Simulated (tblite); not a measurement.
## Geometry relaxation of C5H11O2Si (part 1 of 2)

C5H11O2Si, multiplicity 2, computed with GFN2-xTB geometry optimisation, gas phase (tblite 0.8.0).

It belongs to a series of runs on one base structure; here: H removed from sp3 C.

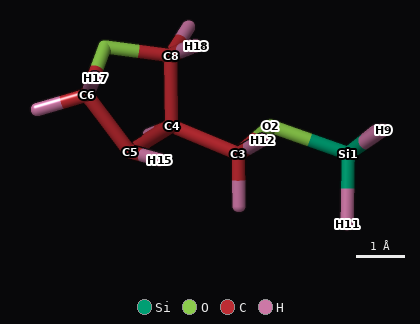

**Figure 1.** The input geometry (stick view, seen at a tilt; atoms are numbered from 1 in the order of the input). Bond lengths as drawn: C–C 1.51 to 1.53 Å, C–H 1.10 to 1.12 Å, C–O 1.39 to 1.41 Å, H–Si 1.45 to 1.47 Å and O–Si 1.73 Å.

**Key numbers**

| quantity | value |
| --- | --- |
| outcome | converged |
| total energy | −711.6853 eV |
| hardware | 1 CPU thread, shared host |
| wall time | 0.65 s |
| peak memory | 0.18 GiB |

**The input**
```
{"job": {"kind": "relax", "xc": "GFN2-xTB", "basis": "xTB"}, "charge": 0, "multiplicity": 2}
Si     3.232500     0.373600    -0.639500
O      1.553700     0.219100    -1.019500
C      0.865400    -0.381700     0.034600
C     -0.582600    -0.457400    -0.421300
C     -1.477000    -1.097800     0.638200
C     -2.785400    -0.360200     0.417000
O     -2.572700     0.531400    -0.638500
C     -1.219000     0.903200    -0.551500
H      3.371100     1.327200     0.474800
H      3.925700     0.806300    -1.841700
H      3.736700    -0.940800    -0.206800
H      0.947400     0.252500     0.934900
H      1.310200    -1.369900     0.198100
H     -0.656100    -1.004300    -1.398400
H     -1.105400    -0.824100     1.631600
H     -3.550000    -1.100400     0.138600
H     -3.056100     0.218700     1.334600
H     -1.082000     1.477200     0.373200
H     -0.866400     1.436700    -1.450600
```

The first line tells a small driver script what to run in tblite; the rest is the geometry in Å.

Launched with:
```bash
OMP_NUM_THREADS=1 python <driver script> task.json out
```

**What the program printed**
```
step      E/eV     max force
  0    -710.70472    2.925
  1    -710.97999    1.521
  2    -711.11537    1.321
  3    -711.17017    0.863
  4    -711.24549    0.429
  5    -711.27110    0.471
  6    -711.31916    0.455
  7    -711.35169    0.495
  8    -711.38452    0.429
  9    -711.40887    0.351
 10    -711.43515    0.455
 11    -711.46637    0.471
 12    -711.49890    0.434
 13    -711.52174    0.321
 14    -711.53568    0.340
 15    -711.54799    0.381
 16    -711.55452    0.554
 17    -711.56494    0.194
 18    -711.57135    0.209
 19    -711.57779    0.177
 20    -711.58522    0.199
 21    -711.59314    0.210
 22    -711.59905    0.180
 23    -711.60349    0.166
 24    -711.60800    0.168
 25    -711.61421    0.194
 26    -711.62205    0.229
 27    -711.63081    0.233
 28    -711.63890    0.196
 29    -711.64498    0.173
 30    -711.64957    0.139
 31    -711.65336    0.131
 32    -711.65656    0.153
 33    -711.65944    0.163
 34    -711.66221    0.137
 35    -711.66480    0.126
 36    -711.66687    0.091
 37    -711.66838    0.090
 38    -711.67002    0.100
 39    -711.67132    0.075
 40    -711.67224    0.058
 41    -711.67287    0.050
 42    -711.67349    0.051
 43    -711.67422    0.061
 44    -711.67499    0.073
 45    -711.67571    0.072
 46    -711.67635    0.065
 47    -711.67697    0.060
 48    -711.67761    0.060
 49    -711.67827    0.058
 50    -711.67887    0.060
 51    -711.67948    0.065
 52    -711.68011    0.057
 53    -711.68078    0.068
 54    -711.68139    0.059
 55    -711.68188    0.041
 56    -711.68218    0.037
 57    -711.68238    0.029
 58    -711.68250    0.022
 59    -711.68257    0.019
 60    -711.68263    0.022
 61    -711.68269    0.024
 62    -711.68276    0.020
 63    -711.68282    0.017
 64    -711.68286    0.017
 65    -711.68290    0.016
 66    -711.68295    0.013
 67    -711.68300    0.020
 68    -711.68304    0.024
 69    -711.68309    0.022
 70    -711.68315    0.019
 71    -711.68326    0.025
 72    -711.68343    0.033
 73    -711.68362    0.031
 74    -711.68376    0.027
 75    -711.68386    0.026
 76    -711.68397    0.025
 77    -711.68414    0.033
 78    -711.68432    0.036
 79    -711.68447    0.030
 80    -711.68457    0.030
 81    -711.68467    0.028
 82    -711.68479    0.027
 83    -711.68491    0.028
 84    -711.68501    0.022
 85    -711.68507    0.019
 86    -711.68514    0.019
 87    -711.68521    0.017
 88    -711.68525    0.012
 89    -711.68527    0.009
```

**Trajectory as extended XYZ (Å, eV, eV/Å), 12 of the 90 frames kept, from step=0 to step=89**
```
19
Properties=species:S:1:pos:R:3:forces:R:3 step=0 energy=-710.70472
Si    3.2325    0.3736   -0.6395   -1.2450   0.0090  -0.5260
O     1.5537    0.2191   -1.0195    2.8550   0.3840   0.5070
C     0.8654   -0.3817    0.0346   -0.3230   0.0600  -0.6020
C    -0.5826   -0.4574   -0.4213    0.7580  -1.6780   0.5070
C    -1.4770   -1.0978    0.6382    0.2690   2.2800   0.0770
C    -2.7854   -0.3602    0.4170   -0.1020  -0.7750   0.2320
O    -2.5727    0.5314   -0.6385   -0.9310   0.6350  -0.5380
C    -1.2190    0.9032   -0.5515   -0.1190  -0.1390  -0.5470
H     3.3711    1.3272    0.4748   -0.0570  -0.1020  -0.1230
H     3.9257    0.8063   -1.8417   -0.2860   0.0270  -0.0400
H     3.7367   -0.9408   -0.2068   -0.0870   0.1030  -0.0230
H     0.9474    0.2525    0.9349   -0.0590  -0.3730  -0.0600
H     1.3102   -1.3699    0.1981   -0.3290  -0.0090   0.3600
H    -0.6561   -1.0043   -1.3984    0.1090   0.4240   0.6930
H    -1.1054   -0.8241    1.6316    0.1300  -1.0960  -0.0240
H    -3.5500   -1.1004    0.1386   -0.2620   0.5140   0.1160
H    -3.0561    0.2187    1.3346   -0.1690  -0.4930  -0.3510
H    -1.0820    1.4772    0.3732    0.2840   0.3000  -0.1160
H    -0.8664    1.4367   -1.4506   -0.4370  -0.0700   0.4580
19
Properties=species:S:1:pos:R:3:forces:R:3 step=8 energy=-711.38452
Si    3.3169    0.3883   -0.6412   -0.1290  -0.0300  -0.0070
O     1.7288    0.1966   -0.9617   -0.1630  -0.1210   0.1860
C     0.9013   -0.3772    0.0170    0.0160   0.0330   0.1050
C    -0.5569   -0.4341   -0.4043    0.1220  -0.2390   0.1930
C    -1.4575   -0.9578    0.6799   -0.1190   0.1060  -0.2040
C    -2.8035   -0.3478    0.4266    0.0060   0.0300   0.0840
O    -2.6204    0.5830   -0.6376   -0.0410   0.0740   0.1570
C    -1.2478    0.9238   -0.6145    0.0280  -0.1740   0.0350
H     3.4065    1.3427    0.4841    0.1890  -0.1080  -0.1750
H     3.8465    0.8446   -1.9248   -0.1290  -0.0570   0.2290
H     3.7772   -0.9421   -0.1974    0.2130   0.2040  -0.0450
H     0.9618    0.2053    0.9470    0.0950   0.0520  -0.0270
H     1.2582   -1.3937    0.2515   -0.0970   0.1180  -0.0860
H    -0.6510   -1.0375   -1.3204   -0.0240   0.1140   0.0820
H    -1.0804   -1.1019    1.6874   -0.2090  -0.1400  -0.3470
H    -3.6008   -1.0457    0.1238    0.2630  -0.0270  -0.0400
H    -3.1833    0.1666    1.3278    0.0880   0.0520  -0.0130
H    -1.0328    1.5273    0.2813    0.0190   0.2660  -0.1380
H    -0.9726    1.4690   -1.5169   -0.1290  -0.1530   0.0120
19
Properties=species:S:1:pos:R:3:forces:R:3 step=16 energy=-711.55452
Si    3.3379    0.3720   -0.6323    0.0720   0.0880  -0.0700
O     1.7504    0.1376   -0.8853   -0.0640  -0.1010   0.1860
C     0.8943   -0.3756    0.0954   -0.0110   0.0400   0.0850
C    -0.5696   -0.3808   -0.3499    0.1530  -0.2190   0.0630
C    -1.4918   -0.9092    0.6890    0.0520  -0.1940   0.1920
C    -2.8216   -0.3008    0.4588   -0.0350  -0.0650   0.1210
O    -2.6496    0.6921   -0.5404    0.0530  -0.1010   0.1370
C    -1.2661    0.9642   -0.6465    0.1310  -0.1030  -0.1230
H     3.5859    1.3442    0.4360   -0.0580   0.0420   0.0340
H     3.7027    0.8685   -1.9409    0.0300  -0.0110  -0.0960
H     4.0095   -0.8611   -0.2099   -0.0190  -0.0460  -0.0670
H     1.0160    0.2099    1.0173   -0.1290  -0.0290  -0.0200
H     1.1824   -1.4193    0.3186   -0.0680   0.2290  -0.0060
H    -0.6232   -1.0200   -1.2510   -0.0140   0.1630  -0.0110
H    -1.2099   -1.4988    1.5555   -0.1780   0.2640  -0.4530
H    -3.5458   -1.0439    0.0818   -0.0720   0.1260   0.0460
H    -3.2504    0.1564    1.3663    0.0040  -0.0690   0.0440
H    -0.9529    1.7167    0.0923   -0.0160  -0.0020   0.0350
H    -1.1081    1.3571   -1.6471    0.1700  -0.0140  -0.0970
19
Properties=species:S:1:pos:R:3:forces:R:3 step=24 energy=-711.60800
Si    3.3530    0.3886   -0.6470   -0.0470   0.0220   0.0100
O     1.7596    0.1291   -0.8134   -0.1200   0.0090   0.0490
C     0.8817   -0.3624    0.1556   -0.0330  -0.0240   0.0180
C    -0.5662   -0.3879   -0.3391    0.0480  -0.1100   0.0220
C    -1.5159   -0.9479    0.6544   -0.0280   0.0520  -0.1000
C    -2.8252   -0.2889    0.4751   -0.0080  -0.0580   0.0080
O    -2.6349    0.7237   -0.5020   -0.0480  -0.0210   0.0810
C    -1.2450    0.9551   -0.6581    0.0090  -0.0520  -0.0160
H     3.6077    1.3601    0.4179    0.0070   0.0730   0.0210
H     3.6655    0.8609   -1.9814   -0.0250   0.0130  -0.0300
H     4.0659   -0.8328   -0.2696    0.0110  -0.0820  -0.0200
H     0.9540    0.2374    1.0747   -0.0100  -0.0280  -0.0930
H     1.1580   -1.3997    0.3951    0.0390   0.0900   0.0920
H    -0.5903   -0.9752   -1.2734    0.0900  -0.0980   0.0640
H    -1.2793   -1.6067    1.4624    0.0340  -0.0400  -0.0370
H    -3.5891   -0.9897    0.0969   -0.0460   0.0710  -0.0380
H    -3.2313    0.1248    1.4184    0.1120   0.0900  -0.0870
H    -0.9136    1.7474    0.0240    0.0750   0.0060   0.1170
H    -1.0645    1.2733   -1.6827   -0.0590   0.0870  -0.0610
19
Properties=species:S:1:pos:R:3:forces:R:3 step=32 energy=-711.65656
Si    3.3289    0.4072   -0.6526    0.0100   0.0140  -0.0260
O     1.7332    0.1400   -0.7265   -0.0360  -0.0040  -0.0040
C     0.8543   -0.3466    0.2396    0.0150  -0.0050   0.0290
C    -0.5589   -0.4340   -0.3454    0.0290  -0.0720  -0.0020
C    -1.5647   -1.0360    0.5625    0.0610   0.0000   0.0320
C    -2.8257   -0.2693    0.4713    0.0690  -0.0100   0.0350
O    -2.5986    0.7701   -0.4626   -0.1040  -0.0560  -0.0360
C    -1.2059    0.9250   -0.6683   -0.0960  -0.0110  -0.0080
H     3.6287    1.4054    0.3759    0.0360  -0.0010   0.0270
H     3.5783    0.8544   -2.0095   -0.0680   0.0660  -0.0460
H     4.0874   -0.8125   -0.3666   -0.0230  -0.0480   0.0960
H     0.8553    0.3014    1.1252    0.0130   0.0750  -0.0300
H     1.1746   -1.3452    0.5626   -0.0140  -0.0290  -0.0180
H    -0.4717   -1.0202   -1.2741    0.0040  -0.0170  -0.0240
H    -1.3398   -1.7592    1.3238   -0.0960   0.0530  -0.1060
H    -3.6778   -0.8702    0.1045    0.0820   0.0800   0.0820
H    -3.1199    0.1536    1.4521   -0.0150  -0.0270  -0.0410
H    -0.8186    1.7080   -0.0001    0.0670  -0.0290   0.0070
H    -1.0689    1.2373   -1.7044    0.0660   0.0220   0.0330
19
Properties=species:S:1:pos:R:3:forces:R:3 step=40 energy=-711.67224
Si    3.3202    0.4130   -0.6610    0.0170   0.0180   0.0160
O     1.7257    0.1414   -0.7025   -0.0040  -0.0190  -0.0550
C     0.8455   -0.3377    0.2631    0.0380   0.0130  -0.0030
C    -0.5534   -0.4561   -0.3542    0.0160  -0.0200   0.0310
C    -1.5744   -1.0535    0.5352    0.0180  -0.0180   0.0130
C    -2.8131   -0.2528    0.4788    0.0200  -0.0110   0.0040
O    -2.5858    0.7731   -0.4668   -0.0430  -0.0080  -0.0130
C    -1.1925    0.9066   -0.6769   -0.0260   0.0100  -0.0050
H     3.6644    1.4075    0.3599    0.0000   0.0130   0.0060
H     3.4971    0.8862   -2.0238    0.0060  -0.0150   0.0250
H     4.0724   -0.8077   -0.3488   -0.0230  -0.0030  -0.0140
H     0.8281    0.3475    1.1196   -0.0320  -0.0090   0.0330
H     1.1712   -1.3231    0.6192    0.0150   0.0000  -0.0060
H    -0.4248   -1.0422   -1.2791   -0.0470  -0.0030   0.0160
H    -1.4043   -1.8371    1.2439    0.0160  -0.0300  -0.0390
H    -3.6892   -0.8314    0.1444    0.0060   0.0260   0.0240
H    -3.0719    0.1731    1.4687    0.0150   0.0350  -0.0320
H    -0.7790    1.6727   -0.0051   -0.0140   0.0320   0.0250
H    -1.0458    1.2297   -1.7068    0.0230  -0.0100  -0.0270
```

Hardware: one thread of Arm Neoverse V1. The machine was shared with other jobs.
